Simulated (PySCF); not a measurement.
# CH8FGaN2: core binding energies at several levels of theory, part 2 of 3

PySCF 2.14.0. Atoms count from 0.

## 6. Core-electron binding energies: PBE, X2C

Job settings and geometry (Å):

```
{"job": {"kind": "xps", "xc": "PBE"}, "charge": 0, "multiplicity": 1}
C     -2.048258     0.242642    -0.667824
N     -0.816816    -0.465515    -0.425664
Ga     0.344902    -0.129721     0.975021
N      2.122643     0.232375    -0.126278
F      1.073210    -1.641245     1.603894
H     -1.979076     1.272218    -0.278956
H     -2.276836     0.336464    -1.747473
H     -2.943122    -0.208685    -0.191883
H     -0.869322    -1.436554    -0.718608
H      0.182880     1.080539     1.955596
H      2.619258     1.108933     0.024944
H      2.738248    -0.546432     0.112661
H      1.864445     0.160066    -1.111033
```

With the program's defaults for keys left out, this is: delta-SCF UKS PBE, pcX-2 on the ionised atom, pcseg-1 elsewhere, spin-free X2C.

What it wrote:

```text
ground state, core basis on atom 0 (C), 154 functions
  cycle   1  E = -2191.52297553  |g| = 8.12e-01
  cycle   2  E = -2190.90559051  |g| = 1.94e+00
  cycle   3  E = -2191.65349901  |g| = 2.16e-01
  cycle   4  E = -2191.66206066  |g| = 9.73e-02
  cycle   5  E = -2191.66378560  |g| = 2.90e-02
  cycle   6  E = -2191.66397185  |g| = 1.39e-02
  cycle   7  E = -2191.66401194  |g| = 2.46e-03
  cycle   8  E = -2191.66401092  |g| = 9.54e-04
  cycle   9  E = -2191.66401149  |g| = 1.95e-04
  E(ground) = -2191.66804514 Eh
hole in C 1s of atom 0
  cycle   1  E = -2180.45173635  |g| = 1.52e+00
  cycle   2  E = -2178.77056772  |g| = 2.40e+00
  cycle   3  E = -2180.82906498  |g| = 6.56e-01
  cycle   4  E = -2180.87321585  |g| = 6.04e-01
  cycle   5  E = -2180.99559378  |g| = 9.55e-02
  cycle   6  E = -2180.99915053  |g| = 3.73e-02
  cycle   7  E = -2180.99962442  |g| = 1.47e-02
  cycle   8  E = -2180.99971372  |g| = 3.27e-03
  cycle   9  E = -2180.99971746  |g| = 8.29e-04
  cycle  10  E = -2180.99972040  |g| = 4.83e-04
  E(ion) = -2181.00370079 Eh   <S^2> = 0.7610   hole on atom = 1.000   binding energy = 290.192 eV
ground state, core basis on atom 1 (N), 154 functions
  cycle   1  E = -2191.67739092  |g| = 9.17e-02
  cycle   2  E = -2191.67701847  |g| = 4.78e-02
  cycle   3  E = -2191.67646116  |g| = 7.02e-02
  cycle   4  E = -2191.67749075  |g| = 5.00e-03
  cycle   5  E = -2191.67749896  |g| = 1.29e-03
  cycle   6  E = -2191.67749957  |g| = 3.54e-04
  E(ground) = -2191.68163576 Eh
hole in N 1s of atom 1
  cycle   1  E = -2176.16947401  |g| = 1.89e+00
  cycle   2  E = -2175.07104587  |g| = 2.40e+00
  cycle   3  E = -2176.79855838  |g| = 4.78e-01
  cycle   4  E = -2176.79999981  |g| = 4.83e-01
  cycle   5  E = -2176.87771380  |g| = 9.50e-02
  cycle   6  E = -2176.88101936  |g| = 2.26e-02
  cycle   7  E = -2176.88121633  |g| = 8.53e-03
  cycle   8  E = -2176.88124628  |g| = 1.94e-03
  cycle   9  E = -2176.88124774  |g| = 5.29e-04
  cycle  10  E = -2176.88124912  |g| = 1.80e-04
  E(ion) = -2176.88551969 Eh   <S^2> = 0.7592   hole on atom = 1.000   binding energy = 402.623 eV
ground state, core basis on atom 3 (N), 154 functions
  cycle   1  E = -2191.67477577  |g| = 9.26e-02
  cycle   2  E = -2191.67434258  |g| = 5.21e-02
  cycle   3  E = -2191.67401378  |g| = 6.43e-02
  cycle   4  E = -2191.67490885  |g| = 7.98e-03
  cycle   5  E = -2191.67492500  |g| = 1.01e-03
  cycle   6  E = -2191.67492290  |g| = 4.22e-04
  E(ground) = -2191.67909132 Eh
hole in N 1s of atom 3
  cycle   1  E = -2176.06883539  |g| = 1.87e+00
  cycle   2  E = -2170.15814299  |g| = 3.35e+00
  cycle   3  E = -2176.24254122  |g| = 9.96e-01
  cycle   4  E = -2176.49498201  |g| = 7.50e-01
  cycle   5  E = -2176.73171524  |g| = 1.80e-01
  cycle   6  E = -2176.74158015  |g| = 1.14e-01
  cycle   7  E = -2176.74708182  |g| = 4.66e-02
  cycle   8  E = -2176.74793214  |g| = 1.46e-02
  cycle   9  E = -2176.74801949  |g| = 2.45e-03
  cycle  10  E = -2176.74802466  |g| = 8.07e-04
  cycle  11  E = -2176.74802384  |g| = 1.71e-04
  E(ion) = -2176.75233335 Eh   <S^2> = 0.7605   hole on atom = 1.000   binding energy = 406.178 eV
ground state, core basis on atom 4 (F), 154 functions
  cycle   1  E = -2191.71136333  |g| = 1.39e-01
  cycle   2  E = -2191.71043197  |g| = 8.70e-02
  cycle   3  E = -2191.70981883  |g| = 1.08e-01
  cycle   4  E = -2191.71160003  |g| = 7.30e-03
  cycle   5  E = -2191.71161471  |g| = 2.13e-03
  cycle   6  E = -2191.71161531  |g| = 5.30e-04
  cycle   7  E = -2191.71161664  |g| = 2.24e-04
  E(ground) = -2191.71689414 Eh
hole in F 1s of atom 4
  cycle   1  E = -2165.48682571  |g| = 2.62e+00
  cycle   2  E = -2164.93325688  |g| = 2.46e+00
  cycle   3  E = -2166.15930298  |g| = 7.34e-01
  cycle   4  E = -2166.09565463  |g| = 7.80e-01
  cycle   5  E = -2166.40447158  |g| = 1.07e-01
  cycle   6  E = -2166.40913376  |g| = 6.33e-02
  cycle   7  E = -2166.41085885  |g| = 1.41e-02
  cycle   8  E = -2166.41096173  |g| = 4.08e-03
  cycle   9  E = -2166.41096977  |g| = 1.11e-03
  cycle  10  E = -2166.41097122  |g| = 1.89e-04
  E(ion) = -2166.41668970 Eh   <S^2> = 0.7543   hole on atom = 1.000   binding energy = 688.454 eV
```

Wall time 18 s (1 thread of Arm Neoverse V2, shared host); peak memory 0.57 GiB.

The holes in one table. −ε is the ground-state orbital energy:

```
     hole  stands for                       environment  ΔSCF (eV)  −ε (eV)   ⟨S²⟩
C1s on C0          C0         methyl carbon bonded to N     290.19    269.2  0.761
N1s on N1          N1       nitrogen bonded to C, Ga, H     402.62    379.6  0.759
N1s on N3          N3  donor nitrogen of a Lewis adduct     406.18    382.2  0.761
F1s on F4          F4             fluorine bonded to Ga     688.45    658.0  0.754
```

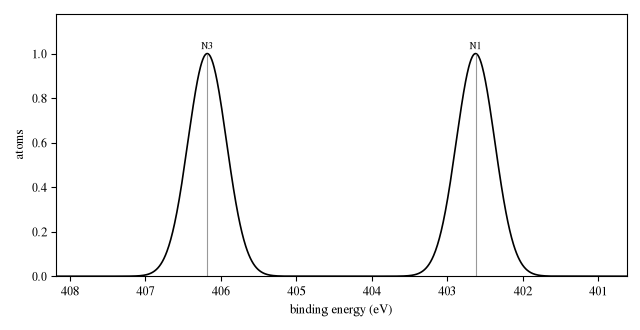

The N1s photoelectron lines, weighted by the number of atoms. Lines are broadened to a width of 0.60 eV (Gaussian).

## 7. X-ray photoelectron lines: HF, X2C

Settings changed since step 6:

```diff
@@ -1,2 +1,2 @@
-{"job": {"kind": "xps", "xc": "PBE"}, "charge": 0, "multiplicity": 1}
+{"job": {"kind": "xps", "xc": "HF"}, "charge": 0, "multiplicity": 1}
 C     -2.048258     0.242642    -0.667824
```

Method: delta-SCF UKS HF, pcX-2 on the ionised atom, pcseg-1 elsewhere, spin-free X2C.

What it wrote:

```text
ground state, core basis on atom 0 (C), 154 functions
  cycle   1  E = -2189.08163327  |g| = 6.12e-01
  cycle   2  E = -2189.15169442  |g| = 3.84e-01
  cycle   3  E = -2189.17588755  |g| = 5.45e-02
  cycle   4  E = -2189.17700700  |g| = 1.07e-02
  cycle   5  E = -2189.17704925  |g| = 4.07e-03
  cycle   6  E = -2189.17705550  |g| = 1.20e-03
  cycle   7  E = -2189.17705639  |g| = 4.28e-04
  E(ground) = -2189.17705639 Eh
hole in C 1s of atom 0
  cycle   1  E = -2177.93643365  |g| = 1.49e+00
  cycle   2  E = -2178.29099708  |g| = 7.57e-01
  cycle   3  E = -2178.47595060  |g| = 1.07e-01
  cycle   4  E = -2178.48074954  |g| = 2.49e-02
  cycle   5  E = -2178.48135502  |g| = 1.67e-02
  cycle   6  E = -2178.48182874  |g| = 9.53e-03
  cycle   7  E = -2178.48207884  |g| = 2.76e-03
  cycle   8  E = -2178.48209756  |g| = 7.27e-04
  cycle   9  E = -2178.48209830  |g| = 2.91e-04
  E(ion) = -2178.48209830 Eh   <S^2> = 0.7910   hole on atom = 1.000   binding energy = 291.025 eV
ground state, core basis on atom 1 (N), 154 functions
  cycle   1  E = -2189.19329318  |g| = 3.28e-02
  cycle   2  E = -2189.19342510  |g| = 6.30e-03
  cycle   3  E = -2189.19343406  |g| = 3.35e-03
  cycle   4  E = -2189.19343655  |g| = 5.87e-04
  cycle   5  E = -2189.19343675  |g| = 2.06e-04
  E(ground) = -2189.19343675 Eh
hole in N 1s of atom 1
  cycle   1  E = -2173.67850794  |g| = 1.85e+00
  cycle   2  E = -2174.08199195  |g| = 1.06e+00
  cycle   3  E = -2174.37907842  |g| = 1.13e-01
  cycle   4  E = -2174.38355978  |g| = 2.35e-02
  cycle   5  E = -2174.38405444  |g| = 1.45e-02
  cycle   6  E = -2174.38430790  |g| = 7.20e-03
  cycle   7  E = -2174.38438939  |g| = 2.50e-03
  cycle   8  E = -2174.38439862  |g| = 8.89e-04
  cycle   9  E = -2174.38439971  |g| = 3.22e-04
  E(ion) = -2174.38439971 Eh   <S^2> = 0.7782   hole on atom = 1.000   binding energy = 402.974 eV
ground state, core basis on atom 3 (N), 154 functions
  cycle   1  E = -2189.18879301  |g| = 3.50e-02
  cycle   2  E = -2189.18893364  |g| = 1.28e-02
  cycle   3  E = -2189.18896475  |g| = 4.44e-03
  cycle   4  E = -2189.18896939  |g| = 4.55e-04
  E(ground) = -2189.18896939 Eh
hole in N 1s of atom 3
  cycle   1  E = -2173.55675605  |g| = 1.83e+00
  cycle   2  E = -2173.99101776  |g| = 9.51e-01
  cycle   3  E = -2174.22311313  |g| = 1.02e-01
  cycle   4  E = -2174.22667878  |g| = 2.34e-02
  cycle   5  E = -2174.22712516  |g| = 1.50e-02
  cycle   6  E = -2174.22739365  |g| = 6.48e-03
  cycle   7  E = -2174.22746710  |g| = 1.77e-03
  cycle   8  E = -2174.22747230  |g| = 5.09e-04
  cycle   9  E = -2174.22747256  |g| = 2.13e-04
  E(ion) = -2174.22747256 Eh   <S^2> = 0.7755   hole on atom = 1.000   binding energy = 407.123 eV
ground state, core basis on atom 4 (F), 154 functions
  cycle   1  E = -2189.22821932  |g| = 4.11e-02
  cycle   2  E = -2189.22833255  |g| = 1.16e-02
  cycle   3  E = -2189.22835166  |g| = 4.99e-03
  cycle   4  E = -2189.22835561  |g| = 5.27e-04
  cycle   5  E = -2189.22835567  |g| = 2.09e-04
  E(ground) = -2189.22835567 Eh
hole in F 1s of atom 4
  cycle   1  E = -2163.01672745  |g| = 2.57e+00
  cycle   2  E = -2163.69430188  |g| = 1.18e+00
  cycle   3  E = -2163.91530124  |g| = 7.48e-02
  cycle   4  E = -2163.91674345  |g| = 1.83e-02
  cycle   5  E = -2163.91693449  |g| = 9.46e-03
  cycle   6  E = -2163.91698845  |g| = 3.31e-03
  cycle   7  E = -2163.91699596  |g| = 6.05e-04
  cycle   8  E = -2163.91699635  |g| = 2.85e-04
  E(ion) = -2163.91699635 Eh   <S^2> = 0.7610   hole on atom = 1.000   binding energy = 688.757 eV
```

Run time: 20 s. Hardware: 1 thread of Arm Neoverse V2, shared host; peak memory 0.58 GiB.

Binding energies by hole, beside the orbital energy of the ground state; the difference holds orbital relaxation and, for a density functional, its self-interaction error:

```
     hole  stands for                       environment  ΔSCF (eV)  −ε (eV)   ⟨S²⟩
C1s on C0          C0         methyl carbon bonded to N     291.02    305.9  0.791
N1s on N1          N1       nitrogen bonded to C, Ga, H     402.97    422.2  0.778
N1s on N3          N3  donor nitrogen of a Lewis adduct     407.12    425.4  0.776
F1s on F4          F4             fluorine bonded to Ga     688.76    713.3  0.761
```

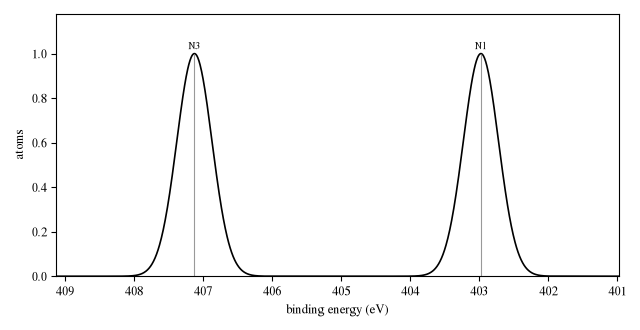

The N1s photoelectron lines, weighted by the number of atoms. Lines are broadened to a width of 0.60 eV (Gaussian).

## 8. Core holes by ΔSCF: SCAN, X2C

Settings changed since step 7:

```diff
@@ -1,2 +1,2 @@
-{"job": {"kind": "xps", "xc": "HF"}, "charge": 0, "multiplicity": 1}
+{"job": {"kind": "xps", "basis": "pcX-1"}, "charge": 0, "multiplicity": 1}
 C     -2.048258     0.242642    -0.667824
```

Method: delta-SCF UKS SCAN, pcX-1 on the ionised atom, pcseg-1 elsewhere, spin-free X2C.

What it wrote:

```text
ground state, core basis on atom 0 (C), 133 functions
  cycle   1  E = -2191.92667228  |g| = 7.91e-01
  cycle   2  E = -2191.56635551  |g| = 1.59e+00
  cycle   3  E = -2192.04707522  |g| = 1.72e-01
  cycle   4  E = -2192.05210221  |g| = 7.63e-02
  cycle   5  E = -2192.05323451  |g| = 2.28e-02
  cycle   6  E = -2192.05335098  |g| = 9.49e-03
  cycle   7  E = -2192.05337281  |g| = 1.43e-03
  cycle   8  E = -2192.05337381  |g| = 7.15e-04
  cycle   9  E = -2192.05337223  |g| = 1.41e-04
  E(ground) = -2192.31370892 Eh
hole in C 1s of atom 0
  cycle   1  E = -2180.80623912  |g| = 1.50e+00
  cycle   2  E = -2180.12545794  |g| = 1.81e+00
  cycle   3  E = -2181.30317859  |g| = 3.73e-01
  cycle   4  E = -2181.32674647  |g| = 2.97e-01
  cycle   5  E = -2181.35455792  |g| = 6.42e-02
  cycle   6  E = -2181.35601164  |g| = 1.49e-02
  cycle   7  E = -2181.35611138  |g| = 6.54e-03
  cycle   8  E = -2181.35613617  |g| = 2.88e-03
  cycle   9  E = -2181.35614858  |g| = 1.11e-03
  cycle  10  E = -2181.35614461  |g| = 6.38e-04
  cycle  11  E = -2181.35614550  |g| = 2.73e-04
  E(ion) = -2181.61608334 Eh   <S^2> = 0.7706   hole on atom = 1.000   binding energy = 291.097 eV
ground state, core basis on atom 1 (N), 133 functions
  cycle   1  E = -2192.05403239  |g| = 5.03e-02
  cycle   2  E = -2192.05340830  |g| = 7.24e-02
  cycle   3  E = -2192.05452649  |g| = 1.04e-02
  cycle   4  E = -2192.05454298  |g| = 5.96e-03
  cycle   5  E = -2192.05455068  |g| = 8.79e-04
  cycle   6  E = -2192.05455187  |g| = 2.84e-04
  E(ground) = -2192.31350354 Eh
hole in N 1s of atom 1
  cycle   1  E = -2176.51912273  |g| = 1.86e+00
  cycle   2  E = -2175.82509196  |g| = 2.09e+00
  cycle   3  E = -2177.16302130  |g| = 4.37e-01
  cycle   4  E = -2177.19397313  |g| = 3.16e-01
  cycle   5  E = -2177.22575344  |g| = 7.28e-02
  cycle   6  E = -2177.22756570  |g| = 1.59e-02
  cycle   7  E = -2177.22767248  |g| = 5.90e-03
  cycle   8  E = -2177.22768968  |g| = 1.51e-03
  cycle   9  E = -2177.22769010  |g| = 7.55e-04
  cycle  10  E = -2177.22768979  |g| = 2.12e-04
  E(ion) = -2177.48683975 Eh   <S^2> = 0.7651   hole on atom = 1.000   binding energy = 403.454 eV
ground state, core basis on atom 3 (N), 133 functions
  cycle   1  E = -2192.05388691  |g| = 4.69e-02
  cycle   2  E = -2192.05290779  |g| = 7.95e-02
  cycle   3  E = -2192.05429732  |g| = 5.98e-03
  cycle   4  E = -2192.05429879  |g| = 6.10e-03
  cycle   5  E = -2192.05430509  |g| = 6.59e-04
  cycle   6  E = -2192.05430753  |g| = 2.05e-04
  E(ground) = -2192.31386679 Eh
hole in N 1s of atom 3
  cycle   1  E = -2176.41181199  |g| = 1.85e+00
  cycle   2  E = -2173.58523266  |g| = 2.63e+00
  cycle   3  E = -2176.69943720  |g| = 8.81e-01
  cycle   4  E = -2176.96271248  |g| = 5.17e-01
  cycle   5  E = -2177.07974977  |g| = 1.41e-01
  cycle   6  E = -2177.08707055  |g| = 7.14e-02
  cycle   7  E = -2177.08901350  |g| = 2.36e-02
  cycle   8  E = -2177.08919529  |g| = 7.63e-03
  cycle   9  E = -2177.08922187  |g| = 2.17e-03
  cycle  10  E = -2177.08922447  |g| = 7.62e-04
  cycle  11  E = -2177.08922397  |g| = 2.76e-04
  E(ion) = -2177.34917744 Eh   <S^2> = 0.7649   hole on atom = 1.000   binding energy = 407.210 eV
ground state, core basis on atom 4 (F), 133 functions
  cycle   1  E = -2192.04909464  |g| = 5.89e-02
  cycle   2  E = -2192.04850410  |g| = 7.37e-02
  cycle   3  E = -2192.04940358  |g| = 1.61e-02
  cycle   4  E = -2192.04942757  |g| = 8.93e-03
  cycle   5  E = -2192.04944559  |g| = 4.80e-04
  E(ground) = -2192.31453477 Eh
hole in F 1s of atom 4
  cycle   1  E = -2165.80636789  |g| = 2.58e+00
  cycle   2  E = -2165.68076012  |g| = 2.12e+00
  cycle   3  E = -2166.58796142  |g| = 4.84e-01
  cycle   4  E = -2166.53221151  |g| = 5.52e-01
  cycle   5  E = -2166.69250156  |g| = 5.59e-02
  cycle   6  E = -2166.69400380  |g| = 2.85e-02
  cycle   7  E = -2166.69436743  |g| = 6.78e-03
  cycle   8  E = -2166.69439031  |g| = 2.31e-03
  cycle   9  E = -2166.69439215  |g| = 8.13e-04
  cycle  10  E = -2166.69439344  |g| = 2.10e-04
  E(ion) = -2166.96750089 Eh   <S^2> = 0.7564   hole on atom = 1.000   binding energy = 689.728 eV
```

It took 22 s on 1 thread of Arm Neoverse V2, shared host; peak memory 0.42 GiB.

The holes in one table. −ε is the ground-state orbital energy:

```
     hole  stands for                       environment  ΔSCF (eV)  −ε (eV)   ⟨S²⟩
C1s on C0          C0         methyl carbon bonded to N     291.10    273.7  0.771
N1s on N1          N1       nitrogen bonded to C, Ga, H     403.45    384.6  0.765
N1s on N3          N3  donor nitrogen of a Lewis adduct     407.21    387.5  0.765
F1s on F4          F4             fluorine bonded to Ga     689.73    663.5  0.756
```

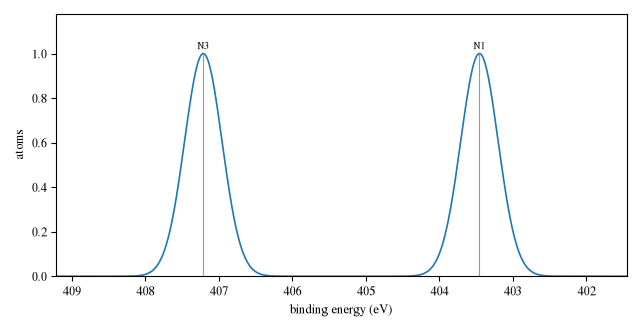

The N1s photoelectron lines, weighted by the number of atoms. Lines are broadened to a width of 0.60 eV (Gaussian).

## 9. Core-electron binding energies: SCAN, X2C

Settings changed since step 8:

```diff
@@ -1,2 +1,2 @@
-{"job": {"kind": "xps", "basis": "pcX-1"}, "charge": 0, "multiplicity": 1}
+{"job": {"kind": "xps", "basis": "def2-TZVP"}, "charge": 0, "multiplicity": 1}
 C     -2.048258     0.242642    -0.667824
```

With the program's defaults for keys left out, this is: delta-SCF UKS SCAN, def2-TZVP on the ionised atom, pcseg-1 elsewhere, spin-free X2C.

What it wrote:

```text
ground state, core basis on atom 0 (C), 140 functions
  cycle   1  E = -2191.94219297  |g| = 7.97e-01
  cycle   2  E = -2191.57049575  |g| = 1.61e+00
  cycle   3  E = -2192.06559457  |g| = 1.72e-01
  cycle   4  E = -2192.07068286  |g| = 7.46e-02
  cycle   5  E = -2192.07176326  |g| = 2.32e-02
  cycle   6  E = -2192.07188162  |g| = 9.74e-03
  cycle   7  E = -2192.07190542  |g| = 1.46e-03
  cycle   8  E = -2192.07190583  |g| = 7.26e-04
  cycle   9  E = -2192.07190782  |g| = 1.53e-04
  E(ground) = -2192.33261365 Eh
hole in C 1s of atom 0
  cycle   1  E = -2180.82385767  |g| = 1.46e+00
  cycle   2  E = -2180.18006900  |g| = 1.68e+00
  cycle   3  E = -2181.29433524  |g| = 4.04e-01
  cycle   4  E = -2181.33481180  |g| = 2.82e-01
  cycle   5  E = -2181.35996319  |g| = 5.79e-02
  cycle   6  E = -2181.36117913  |g| = 1.59e-02
  cycle   7  E = -2181.36129922  |g| = 7.07e-03
  cycle   8  E = -2181.36132258  |g| = 3.04e-03
  cycle   9  E = -2181.36133596  |g| = 1.34e-03
  cycle  10  E = -2181.36133902  |g| = 8.72e-04
  cycle  11  E = -2181.36133911  |g| = 3.07e-04
  E(ion) = -2181.62135671 Eh   <S^2> = 0.7695   hole on atom = 1.000   binding energy = 291.468 eV
ground state, core basis on atom 1 (N), 140 functions
  cycle   1  E = -2192.08445177  |g| = 2.24e-02
  cycle   2  E = -2192.08442594  |g| = 2.44e-02
  cycle   3  E = -2192.08455437  |g| = 5.90e-03
  cycle   4  E = -2192.08456143  |g| = 2.90e-03
  cycle   5  E = -2192.08456082  |g| = 6.58e-04
  cycle   6  E = -2192.08456213  |g| = 1.77e-04
  E(ground) = -2192.34421062 Eh
hole in N 1s of atom 1
  cycle   1  E = -2176.54309295  |g| = 1.81e+00
  cycle   2  E = -2175.88072948  |g| = 1.92e+00
  cycle   3  E = -2177.14568168  |g| = 4.97e-01
  cycle   4  E = -2177.20426851  |g| = 3.11e-01
  cycle   5  E = -2177.23484340  |g| = 7.63e-02
  cycle   6  E = -2177.23689617  |g| = 1.46e-02
  cycle   7  E = -2177.23698556  |g| = 5.18e-03
  cycle   8  E = -2177.23700075  |g| = 1.67e-03
  cycle   9  E = -2177.23700212  |g| = 7.15e-04
  cycle  10  E = -2177.23700301  |g| = 2.36e-04
  E(ion) = -2177.49635149 Eh   <S^2> = 0.7646   hole on atom = 1.000   binding energy = 404.031 eV
ground state, core basis on atom 3 (N), 140 functions
  cycle   1  E = -2192.08253892  |g| = 1.57e-02
  cycle   2  E = -2192.08252738  |g| = 1.58e-02
  cycle   3  E = -2192.08257435  |g| = 6.20e-03
  cycle   4  E = -2192.08258222  |g| = 1.71e-03
  cycle   5  E = -2192.08258296  |g| = 5.75e-04
  cycle   6  E = -2192.08258374  |g| = 1.48e-04
  E(ground) = -2192.34254063 Eh
hole in N 1s of atom 3
  cycle   1  E = -2176.43905515  |g| = 1.79e+00
  cycle   2  E = -2173.42569472  |g| = 2.50e+00
  cycle   3  E = -2176.66550169  |g| = 9.26e-01
  cycle   4  E = -2176.99687968  |g| = 4.70e-01
  cycle   5  E = -2177.09174106  |g| = 1.41e-01
  cycle   6  E = -2177.09927772  |g| = 6.35e-02
  cycle   7  E = -2177.10100545  |g| = 2.43e-02
  cycle   8  E = -2177.10118923  |g| = 8.34e-03
  cycle   9  E = -2177.10121704  |g| = 2.47e-03
  cycle  10  E = -2177.10122301  |g| = 7.50e-04
  cycle  11  E = -2177.10122112  |g| = 2.92e-04
  E(ion) = -2177.36090046 Eh   <S^2> = 0.7642   hole on atom = 1.000   binding energy = 407.671 eV
ground state, core basis on atom 4 (F), 140 functions
  cycle   1  E = -2192.10615373  |g| = 7.15e-02
  cycle   2  E = -2192.10460708  |g| = 1.20e-01
  cycle   3  E = -2192.10659617  |g| = 1.75e-02
  cycle   4  E = -2192.10664266  |g| = 3.57e-03
  cycle   5  E = -2192.10664379  |g| = 1.16e-03
  cycle   6  E = -2192.10664212  |g| = 1.78e-04
  E(ground) = -2192.37167609 Eh
hole in F 1s of atom 4
  cycle   1  E = -2165.85061286  |g| = 2.46e+00
  cycle   2  E = -2165.75296519  |g| = 1.88e+00
  cycle   3  E = -2166.60236439  |g| = 5.26e-01
  cycle   4  E = -2166.59157253  |g| = 5.11e-01
  cycle   5  E = -2166.72575881  |g| = 6.40e-02
  cycle   6  E = -2166.72766840  |g| = 2.83e-02
  cycle   7  E = -2166.72802255  |g| = 6.87e-03
  cycle   8  E = -2166.72804599  |g| = 2.36e-03
  cycle   9  E = -2166.72804830  |g| = 8.32e-04
  cycle  10  E = -2166.72804973  |g| = 2.20e-04
  E(ion) = -2167.00217545 Eh   <S^2> = 0.7562   hole on atom = 1.000   binding energy = 690.339 eV
```

Wall time 24 s (1 thread of Arm Neoverse V2, shared host); peak memory 0.45 GiB.

Binding energies by hole, beside the orbital energy of the ground state; the difference holds orbital relaxation and, for a density functional, its self-interaction error:

```
     hole  stands for                       environment  ΔSCF (eV)  −ε (eV)   ⟨S²⟩
C1s on C0          C0         methyl carbon bonded to N     291.47    273.7  0.770
N1s on N1          N1       nitrogen bonded to C, Ga, H     404.03    384.7  0.765
N1s on N3          N3  donor nitrogen of a Lewis adduct     407.67    387.5  0.764
F1s on F4          F4             fluorine bonded to Ga     690.34    664.1  0.756
```

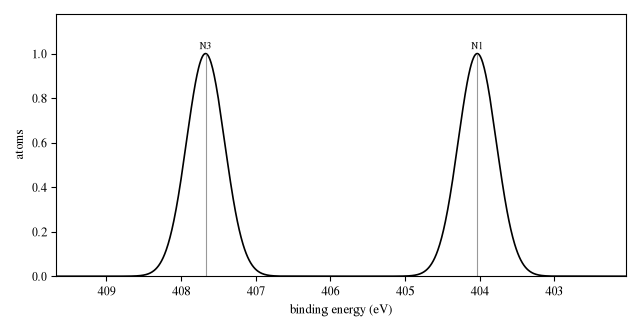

The N1s photoelectron lines, weighted by the number of atoms. Lines are broadened to a width of 0.60 eV (Gaussian).

(Continued in part 3 of 3.)
